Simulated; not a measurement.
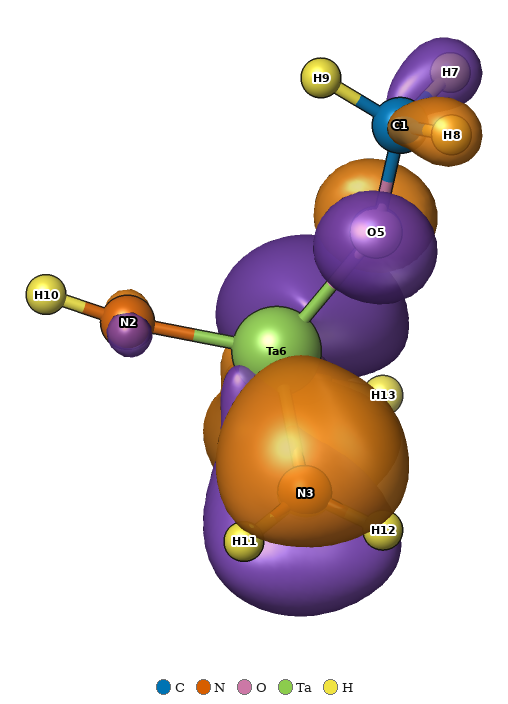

CH$_{8}$N$_{3}$OTa. The HOMO at ±0.08 Å⁻³ᐟ² (orange and purple are the two phases), seen at an oblique angle.

Geometry: PBE0-D4/def2-SVP; core potentials replace the inner electrons of Ta.

Method: isolated molecule in a Gaussian basis; Kohn-Sham density functional theory, functional PBE0.

```xyz
14

C    -0.5150   -0.4541    2.4840
N     1.2310    1.6282   -0.5114
N    -1.3914    0.7350   -1.6795
N     1.2732   -1.2166   -1.4825
O    -0.4195   -0.4621    1.1016
Ta    0.1874    0.1961   -0.5853
H    -0.1229   -1.3966    2.9056
H    -1.5687   -0.3541    2.7997
H     0.0547    0.3813    2.9281
H     1.8092    2.4366   -0.3217
H    -1.5144    1.6174   -2.1650
H    -2.1744    0.1213   -1.8923
H     0.9433   -2.1622   -1.6616
H     2.1947   -1.0994   -1.8907
```

What is the character of this orbital?

By Hirshfeld shares it lies mainly on N4 (about 35 %), N3 (about 35 %) and O5 (about 10 %); largely a combination of lone pairs on N4, N3 and O5. Its energy is −6.95 eV.

The run behind this (14 atoms in its input) took 9.3 s (wall time) on 2 threads of Arm Neoverse V2. Launch command: `dft run input.yaml --threads 2 --pin off --max-ram 6090MiB --events-out events.jsonl --progress --plain --runs-dir runs`. The host was shared with other jobs. The program was a development build.
